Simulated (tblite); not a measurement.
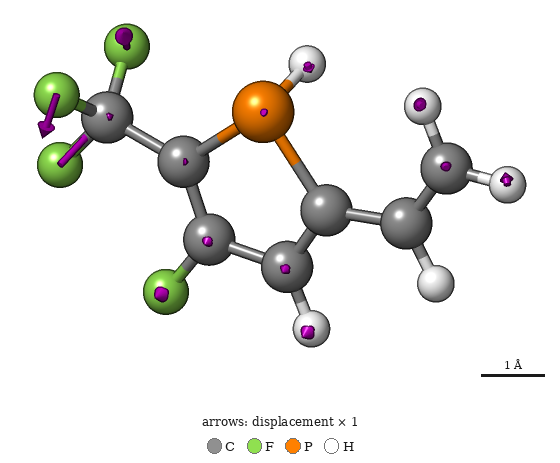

This is a relaxation of C7H5F4P. The starting structure is drawn; purple arrows show the displacements, at their true length. The two geometries are superimposed by the best rigid fit.

Style: ball-and-stick. Shown at a tilt.

Computed with tblite 0.8.0, GFN2-xTB geometry optimisation, gas phase. 

Which element moves most?

Fluorine: up to 1.06 Å, against 0.32 Å for hydrogen.

Describe the change and its energy.

After 137 geometry steps the energy has fallen by 4.72 kcal/mol. An F atom moves most after the best rigid fit: 1.06 Å. Largest moves by element: F 1.06 Å, H 0.32 Å, C 0.18 Å, P 0.10 Å. Some distances before and after: C–P 1.881 → 1.810 Å, C–P 1.868 → 1.827 Å, C–C 1.331 → 1.360 Å, C–H 1.099 → 1.076 Å. Among the angles between lasting bonds that change: C–C–C 126.6° → 123.5°, C–C–H 117.7° → 120.7°, C–C–H 123.7° → 120.8°. Among other motions, torsion angles change about C–C by about 50°. The run took 1.2 s on 1 thread of Intel(R) Xeon(R) Platinum 8559C, on a shared host.
